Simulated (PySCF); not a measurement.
# FeI₆ (-3): ligand-field states

Aim: compute the ligand-field states of FeI₆ (-3).

Computed with PySCF 2.14.0 and routines of our own; the level stands in each step. Atoms count from 0.

### 1 The system as given

7 atoms, charge -3, states of the metal's open shell are computed; geometry from: model geometry, bond lengths from ionic radii.

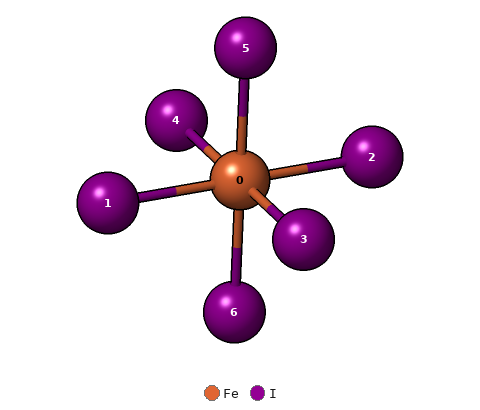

The starting geometry (iron orange, iodine purple); sticks join atoms by distance alone.

### 2 Ligand-field states: state-averaged CASSCF in water

Job settings and geometry (Å):

```
{"job": {"kind": "lf", "basis": {"metal": "x2c-TZVPall", "ligand": "x2c-SVPall"}, "nevpt": true, "solvent": "water"}, "charge": -3, "metal": "Fe", "open_shell": "d5"}
Fe     0.000000     0.000000     0.000000
I      0.000000     0.000000     2.705000
I      0.000000     0.000000    -2.705000
I      2.705000     0.000000     0.000000
I     -2.705000     0.000000     0.000000
I      0.000000     2.705000     0.000000
I     -0.000000    -2.705000     0.000000
```

Level: state-averaged CASSCF of the metal d shell, SC-NEVPT2 on the averaged canonical orbitals, state-interaction spin-orbit coupling.

Launch:

```bash
$ OMP_NUM_THREADS=1 python lf_run.py task.json out
```

One launch serves the whole session: the jobs run in the order shown.

The program printed:

```text
basis functions 264, electrons 347, active (5e, 5o)
stage 1: DIIS on the effective Fock matrix, level shift 0.30
cycle   1  E = -43934.4561409821  dE = -4.393e+04  max|g| = 3.406e+00
cycle   2  E = -43940.3989307188  dE = -5.943e+00  max|g| = 2.253e+00
cycle   3  E = -43941.1855162148  dE = -7.866e-01  max|g| = 2.205e+00
cycle   4  E = -43943.4936782010  dE = -2.308e+00  max|g| = 6.431e-01
cycle   5  E = -43942.5821701636  dE =  9.115e-01  max|g| = 1.108e+00
cycle   6  E = -43943.9358819292  dE = -1.354e+00  max|g| = 2.868e-01
cycle   7  E = -43943.6721118637  dE =  2.638e-01  max|g| = 4.619e-01
cycle   8  E = -43943.7422918367  dE = -7.018e-02  max|g| = 3.769e-01
cycle   9  E = -43943.6885463331  dE =  5.375e-02  max|g| = 5.072e-01
cycle  10  E = -43943.6932032628  dE = -4.657e-03  max|g| = 5.692e-01
cycle  11  E = -43943.7566044066  dE = -6.340e-02  max|g| = 5.201e-01
cycle  12  E = -43943.6704953732  dE =  8.611e-02  max|g| = 5.434e-01
cycle  13  E = -43943.9326270859  dE = -2.621e-01  max|g| = 3.647e-01
cycle  14  E = -43943.9056141103  dE =  2.701e-02  max|g| = 3.140e-01
cycle  15  E = -43943.8822805348  dE =  2.333e-02  max|g| = 2.748e-01
stage 2: quasi-Newton rotations from the point of smallest gradient
cycle  17  E = -43944.0589863693  dE = -1.767e-01  max|g| = 1.658e-01
cycle  18  E = -43944.1933156853  dE = -1.343e-01  max|g| = 1.097e-01
cycle  20  E = -43944.2137913724  dE = -2.048e-02  max|g| = 5.415e-02
cycle  21  E = -43944.2158700204  dE = -2.079e-03  max|g| = 6.579e-02
cycle  22  E = -43944.2179425691  dE = -2.073e-03  max|g| = 7.713e-03
cycle  23  E = -43944.2180340086  dE = -9.144e-05  max|g| = 3.275e-03
cycle  24  E = -43944.2180514445  dE = -1.744e-05  max|g| = 5.069e-04
cycle  25  E = -43944.2180524772  dE = -1.033e-06  max|g| = 1.523e-04
cycle  26  E = -43944.2180525472  dE = -6.991e-08  max|g| = 7.234e-05
cycle  27  E = -43944.2180525548  dE = -7.618e-09  max|g| = 9.206e-06
converged average energy = -43944.2180525548

 mult deg   label        CASSCF/cm-1   NEVPT2/cm-1
   6   1   6A1g                0.0           0.0
   2   3   2T2g            34204.2        5961.9
   4   3   4T1g            23509.2        9237.8
   4   3   4T2g            28416.0       17746.7
   2   3   2T1g            36774.1       22838.0
   2   1   2A2g            38248.3       24452.7
   4   1   4A1g            28384.4       25407.5
   4   2   4Eg             28788.7       25499.8
   2   3   2T2g            39739.1       26920.1
   4   3   4T2g            36443.0       29274.0
   2   2   2Eg             41472.8       31440.7
   4   2   4Eg             36759.7       32097.5
   2   3   2T1g            46764.4       33559.7
   4   1   4A2g            44453.8       35458.3
   2   2   2Eg             46430.6       37172.8
   2   3   2T2g            49360.9       37352.9
   2   1   2A1g            41025.3       37531.6
   2   3   2T2g            44929.8       38704.4
   2   1   2A1g            52199.7       41400.2
   4   3   4T1g            42181.2       43512.0
   2   3   2T2g            55353.8       43862.4
   2   2   2Eg             51740.8       43941.6
   2   3   2T1g            51325.5       44757.4
   2   3   2T1g            54047.0       47301.4
   2   1   2A1g            62379.7       48110.8
   2   1   2A2g            53400.5       48260.5
   4   3   4T1g            54072.2       48470.2
   4   3   4T2g            55438.3       53951.1
   2   2   2Eg             59256.2       54932.7
   2   3   2T1g            61894.8       56978.4
   2   3   2T2g            59878.9       57504.4
   2   3   2T1g            59049.4       58396.6
   2   1   2A2g            62451.7       60659.4
   2   2   2Eg             78703.5       62299.4
   2   2   2Eg             73466.9       65541.3
   2   3   2T2g            74953.6       66053.1
   2   3   2T1g            79642.4       68315.4
   2   3   2T2g            69113.7       71149.3
   2   3   2T2g            82299.1       72423.9
   2   1   2A1g            84168.2       76656.2
   2   3   2T1g            97452.3       80749.7
   2   3   2T2g           104842.1       86715.5
   2   2   2Eg            109840.9       93332.7

spin-orbit levels / cm-1
      0.01  x6  6A1g 1.00
   5512.91  x2  2T2g 0.99
   6166.48  x4  2T2g 0.99
   9181.11  x4  4T1g 0.99
   9211.79  x2  4T1g 0.99
   9308.39  x4  4T1g 1.00
   9395.45  x2  4T1g 1.00
  17748.67  x2  4T2g 1.00
  17753.37  x2  4T2g 1.00
  17754.74  x4  4T2g 1.00
  17759.58  x4  4T2g 1.00
  22714.08  x4  2T1g 0.99
  23050.61  x2  2T1g 0.99
  24478.62  x2  2A2g 1.00
  25424.29  x4  4A1g 0.98
  25476.74  x2  4Eg 0.98
  25501.76  x4  4Eg 0.97
  25522.05  x2  4Eg 0.99
  26955.58  x2  2T2g 0.98
  26960.52  x4  2T2g 0.99
```

Run time: 2.6 min. Hardware: 1 thread of Arm Neoverse V1, shared host; peak memory 1.1 GiB.

Warnings kept with the result: strongly covalent, metal-shell active space is small for this complex.

From this job:

```
             quantity     value
spin-orbit constant ζ  282 cm⁻¹
```

Powder susceptibility:

```
T (K)  χT (cm³ K/mol)  μ(eff)
    2           4.383    5.92
    5           4.383    5.92
   10           4.383    5.92
   20           4.383    5.92
   30           4.383    5.92
   50           4.383    5.92
   75           4.383    5.92
  100           4.383    5.92
  150           4.383    5.92
  200           4.383    5.92
  250           4.383    5.92
  300           4.383    5.92
```

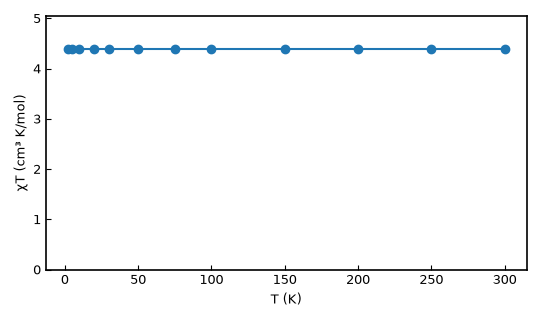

χT against temperature.

### 3 Ligand-field states: state-averaged CASSCF (bond length × 0.92) in water

Job settings and geometry (Å):

```
{"job": {"kind": "lf", "basis": {"metal": "x2c-TZVPall", "ligand": "x2c-SVPall"}, "nevpt": true, "solvent": "water", "reuse": true}, "charge": -3, "metal": "Fe", "open_shell": "d5"}
Fe     0.000000     0.000000     0.000000
I      0.000000     0.000000     2.488600
I      0.000000     0.000000    -2.488600
I      2.488600     0.000000     0.000000
I     -2.488600     0.000000     0.000000
I      0.000000     2.488600     0.000000
I     -0.000000    -2.488600     0.000000
```

Method: state-averaged CASSCF of the metal d shell, SC-NEVPT2 on the averaged canonical orbitals, state-interaction spin-orbit coupling.

The program printed:

```text
basis functions 264, electrons 347, active (5e, 5o)
start from the orbitals of the previous structure
stage 1: DIIS on the effective Fock matrix, level shift 0.30
cycle   1  E = -43929.4878919792  dE = -4.393e+04  max|g| = 1.231e+01
cycle   2  E = -43942.8915328175  dE = -1.340e+01  max|g| = 7.041e-01
cycle   3  E = -43943.9026559224  dE = -1.011e+00  max|g| = 4.997e-01
cycle   4  E = -43943.1360611283  dE =  7.666e-01  max|g| = 5.852e-01
cycle   5  E = -43942.9334030020  dE =  2.027e-01  max|g| = 7.232e-01
cycle   6  E = -43941.5880110716  dE =  1.345e+00  max|g| = 1.367e+00
cycle   7  E = -43942.5865225827  dE = -9.985e-01  max|g| = 9.300e-01
cycle   8  E = -43940.5613755150  dE =  2.025e+00  max|g| = 1.456e+00
cycle   9  E = -43943.0887473582  dE = -2.527e+00  max|g| = 5.642e-01
cycle  10  E = -43940.7154632892  dE =  2.373e+00  max|g| = 1.463e+00
cycle  11  E = -43943.1622678571  dE = -2.447e+00  max|g| = 4.718e-01
cycle  12  E = -43940.7825175508  dE =  2.380e+00  max|g| = 1.444e+00
cycle  13  E = -43942.9446319489  dE = -2.162e+00  max|g| = 6.645e-01
cycle  14  E = -43941.2475455663  dE =  1.697e+00  max|g| = 1.334e+00
cycle  15  E = -43943.2702713576  dE = -2.023e+00  max|g| = 6.246e-01
stage 2: quasi-Newton rotations from the point of smallest gradient
cycle  17  E = -43943.4766002304  dE = -3.143e-01  max|g| = 3.557e-01
cycle  18  E = -43943.7551810911  dE = -2.786e-01  max|g| = 2.180e-01
cycle  20  E = -43944.0081173379  dE = -2.529e-01  max|g| = 1.232e-01
cycle  21  E = -43944.0265130726  dE = -1.840e-02  max|g| = 1.802e-01
cycle  24  E = -43944.0652233488  dE = -3.871e-02  max|g| = 4.982e-02
cycle  25  E = -43944.0701292448  dE = -4.906e-03  max|g| = 1.760e-02
cycle  26  E = -43944.0704853546  dE = -3.561e-04  max|g| = 5.733e-03
cycle  27  E = -43944.0705325501  dE = -4.720e-05  max|g| = 2.324e-03
cycle  28  E = -43944.0705412116  dE = -8.661e-06  max|g| = 7.890e-04
cycle  29  E = -43944.0705425450  dE = -1.333e-06  max|g| = 1.833e-04
cycle  30  E = -43944.0705426096  dE = -6.455e-08  max|g| = 5.827e-05
cycle  31  E = -43944.0705426186  dE = -9.022e-09  max|g| = 1.604e-05
cycle  32  E = -43944.0705426192  dE = -6.694e-10  max|g| = 6.357e-06
converged average energy = -43944.0705426192

 mult deg   label        CASSCF/cm-1   NEVPT2/cm-1
   2   3   2T2g                0.0           0.0
   4   3   4T1g            -6603.4       13364.2
   6   1   6A1g           -23359.1       13870.6
   4   3   4T2g             -645.3       20268.7
   2   3   2T1g             5709.4       25568.3
   2   1   2A2g             7667.3       27536.7
   2   3   2T2g             9435.5       29682.3
   2   2   2Eg             11846.2       32898.8
   2   3   2T1g            16576.2       36546.7
   4   1   4A1g             2592.9       36775.0
   4   2   4Eg              3079.1       36794.2
   4   3   4T2g            10132.6       41907.3
   2   3   2T2g            19568.2       42365.9
   4   2   4Eg             10955.9       43584.5
   2   1   2A1g            22860.7       44833.8
   4   1   4A2g            17043.1       45433.1
   2   3   2T2g            17879.0       45640.7
   2   1   2A1g            14263.7       47381.4
   2   2   2Eg             18718.0       47750.7
   2   2   2Eg             24229.0       53422.2
   2   3   2T1g            24332.3       55126.6
   2   3   2T2g            27171.9       55163.9
   2   1   2A1g            32837.6       56596.9
   4   3   4T1g            20314.8       56734.9
   2   3   2T1g            27033.0       57030.6
   2   1   2A2g            26825.2       57592.6
   2   2   2Eg             33528.9       63324.7
   4   3   4T1g            29618.7       64007.1
   2   2   2Eg             48583.3       67003.1
   2   3   2T1g            36210.2       68476.2
   2   3   2T2g            35983.4       69924.6
   4   3   4T2g            33926.0       71203.5
   2   3   2T1g            37587.7       74548.4
   2   1   2A2g            40645.1       78492.4
   2   3   2T1g            52289.9       78726.8
   2   3   2T2g            49044.1       81128.9
   2   2   2Eg             49269.4       82008.3
   2   3   2T2g            49958.1       84003.7
   2   3   2T2g            57821.5       85583.3
   2   3   2T1g            69333.9       91579.0
   2   1   2A1g            60582.8       91909.1
   2   3   2T2g            79329.4      103220.1
   2   2   2Eg             83508.9      105931.9

spin-orbit levels / cm-1
      0.00  x2  2T2g 1.00
    685.76  x2  2T2g 1.00
    685.77  x2  2T2g 1.00
  13615.57  x4  4T1g 0.89 6A1g 0.11
  13631.31  x2  4T1g 0.88 6A1g 0.11
  13887.28  x4  4T1g 1.00
  13998.33  x2  4T1g 1.00
  14416.32  x4  6A1g 0.89 4T1g 0.11
  14418.35  x2  6A1g 0.89 4T1g 0.11
  20659.49  x2  4T2g 1.00
  20668.01  x4  4T2g 1.00
  20769.30  x4  4T2g 1.00
  20825.81  x2  4T2g 1.00
  25901.88  x4  2T1g 1.00
  26253.65  x2  2T1g 1.00
  28008.04  x2  2A2g 1.00
  30071.84  x2  2T2g 1.00
  30191.13  x4  2T2g 1.00
  33368.43  x4  2Eg 1.00
  36888.87  x4  2T1g 0.79 4A1g 0.19
  37013.24  x2  2T1g 0.90 4Eg 0.09
```

Run time: 2.7 min. Hardware: 1 thread of Arm Neoverse V1, shared host; peak memory 1.1 GiB.

Warnings kept with the result: strongly covalent, metal-shell active space is small for this complex.

In short:

```
             quantity     value
spin-orbit constant ζ  219 cm⁻¹
```

Powder susceptibility:

```
T (K)  χT (cm³ K/mol)  μ(eff)
    2           0.561    2.12
   20           0.596    2.18
  100           0.752    2.45
  300           1.046    2.89
```

### 4 Ligand-field states: state-averaged CASSCF (bond length × 0.95) in water

Job settings and geometry (Å):

```
{"job": {"kind": "lf", "basis": {"metal": "x2c-TZVPall", "ligand": "x2c-SVPall"}, "nevpt": true, "solvent": "water", "reuse": true}, "charge": -3, "metal": "Fe", "open_shell": "d5"}
Fe     0.000000     0.000000     0.000000
I      0.000000     0.000000     2.569700
I      0.000000     0.000000    -2.569700
I      2.569700     0.000000     0.000000
I     -2.569700     0.000000     0.000000
I      0.000000     2.569700     0.000000
I     -0.000000    -2.569700     0.000000
```

Level: state-averaged CASSCF of the metal d shell, SC-NEVPT2 on the averaged canonical orbitals, state-interaction spin-orbit coupling.

The program printed:

```text
basis functions 264, electrons 347, active (5e, 5o)
start from the orbitals of the previous structure
stage 1: DIIS on the effective Fock matrix, level shift 0.30
cycle   1  E = -43939.8151840219  dE = -4.394e+04  max|g| = 9.582e+00
cycle   2  E = -43943.9608405389  dE = -4.146e+00  max|g| = 4.370e-01
cycle   3  E = -43943.2606826409  dE =  7.002e-01  max|g| = 8.630e-01
cycle   4  E = -43943.8561181597  dE = -5.954e-01  max|g| = 5.199e-01
cycle   5  E = -43944.0285051563  dE = -1.724e-01  max|g| = 3.127e-01
cycle   6  E = -43944.0496007204  dE = -2.110e-02  max|g| = 3.022e-01
cycle   7  E = -43944.0930826397  dE = -4.348e-02  max|g| = 2.090e-01
cycle   8  E = -43944.1181020683  dE = -2.502e-02  max|g| = 1.120e-01
cycle   9  E = -43944.1379432475  dE = -1.984e-02  max|g| = 7.190e-02
cycle  10  E = -43944.0622057835  dE =  7.574e-02  max|g| = 1.699e-01
cycle  11  E = -43942.4454626039  dE =  1.617e+00  max|g| = 1.011e+00
cycle  12  E = -43941.1790640523  dE =  1.266e+00  max|g| = 1.662e+00
cycle  13  E = -43940.1492661996  dE =  1.030e+00  max|g| = 1.916e+00
cycle  14  E = -43939.2537425178  dE =  8.955e-01  max|g| = 2.223e+00
cycle  15  E = -43938.6023247030  dE =  6.514e-01  max|g| = 2.430e+00
stage 2: quasi-Newton rotations from the point of smallest gradient
cycle  18  E = -43944.1447578211  dE = -6.815e-03  max|g| = 2.161e-02
cycle  19  E = -43944.1455583752  dE = -8.006e-04  max|g| = 5.302e-03
cycle  20  E = -43944.1456048549  dE = -4.648e-05  max|g| = 1.643e-03
cycle  21  E = -43944.1456102032  dE = -5.348e-06  max|g| = 5.520e-04
cycle  22  E = -43944.1456107224  dE = -5.193e-07  max|g| = 8.704e-05
cycle  23  E = -43944.1456107555  dE = -3.307e-08  max|g| = 2.281e-05
cycle  24  E = -43944.1456107580  dE = -2.467e-09  max|g| = 6.221e-06
converged average energy = -43944.1456107580

 mult deg   label        CASSCF/cm-1   NEVPT2/cm-1
   2   3   2T2g                0.0           0.0
   6   1   6A1g           -28192.2        5062.0
   4   3   4T1g            -8428.6        8883.5
   4   3   4T2g            -2780.8       16501.7
   2   3   2T1g             4333.4       21687.2
   2   1   2A2g             6075.7       23503.4
   2   3   2T2g             7755.8       25750.6
   4   1   4A1g            -1154.0       29080.4
   4   2   4Eg              -702.5       29136.7
   2   2   2Eg              9965.1       29533.6
   2   3   2T1g            14870.7       32582.3
   4   3   4T2g             6519.3       33639.0
   2   3   2T2g            17684.2       35734.1
   4   2   4Eg              7207.0       35827.7
   4   1   4A2g            14006.8       38369.8
   2   1   2A1g            10962.0       40429.0
   2   2   2Eg             15749.2       40641.2
   2   1   2A1g            20829.6       40948.3
   2   3   2T2g            14789.9       41957.9
   2   2   2Eg             21236.5       46572.7
   2   3   2T2g            24386.7       47298.4
   2   3   2T1g            21093.1       47902.6
   4   3   4T1g            15005.3       48774.5
   2   1   2A1g            30688.9       49840.4
   2   3   2T1g            23854.0       50014.6
   2   1   2A2g            23512.4       50748.9
   4   3   4T1g            25061.0       53948.9
   2   2   2Eg             29950.7       57164.1
   4   3   4T2g            28181.2       60954.2
   2   3   2T1g            32829.6       61886.1
   2   3   2T2g            31458.9       62238.4
   2   2   2Eg             46836.3       62294.3
   2   3   2T1g            31505.0       63932.8
   2   1   2A2g            34981.3       68039.1
   2   3   2T2g            45525.8       70672.0
   2   3   2T1g            49192.7       71483.9
   2   2   2Eg             44560.2       71853.8
   2   3   2T2g            43266.3       76988.1
   2   3   2T2g            53444.4       77523.4
   2   1   2A1g            55742.5       82532.2
   2   3   2T1g            66485.5       83912.2
   2   3   2T2g            74935.3       92469.8
   2   2   2Eg             79847.8       97599.4

spin-orbit levels / cm-1
      0.00  x2  2T2g 1.00
    676.40  x4  2T2g 1.00
   5495.21  x4  6A1g 0.99
   5495.35  x2  6A1g 0.99
   9256.56  x2  4T1g 0.99
   9256.57  x2  4T1g 0.99
   9275.52  x2  4T1g 0.99
   9401.59  x4  4T1g 1.00
   9503.82  x2  4T1g 1.00
  16916.50  x2  4T2g 1.00
  16923.36  x4  4T2g 1.00
  16981.51  x4  4T2g 1.00
  17011.81  x2  4T2g 1.00
  22018.59  x4  2T1g 1.00
  22364.56  x2  2T1g 1.00
  23973.36  x2  2A2g 1.00
  26151.59  x2  2T2g 1.00
  26242.14  x4  2T2g 1.00
  29527.74  x4  4A1g 1.00
  29591.23  x2  4Eg 1.00
  29595.29  x4  4Eg 1.00
```

Wall time 2.3 min (1 thread of Arm Neoverse V1, shared host); peak memory 0.65 GiB.

Warnings kept with the result: strongly covalent, metal-shell active space is small for this complex.

Key values:

```
             quantity     value
spin-orbit constant ζ  247 cm⁻¹
```

Powder susceptibility:

```
T (K)  χT (cm³ K/mol)  μ(eff)
    2           0.596    2.18
   20           0.633    2.25
  100           0.797    2.52
  300           1.104    2.97
```

[end of part 1 of 3]
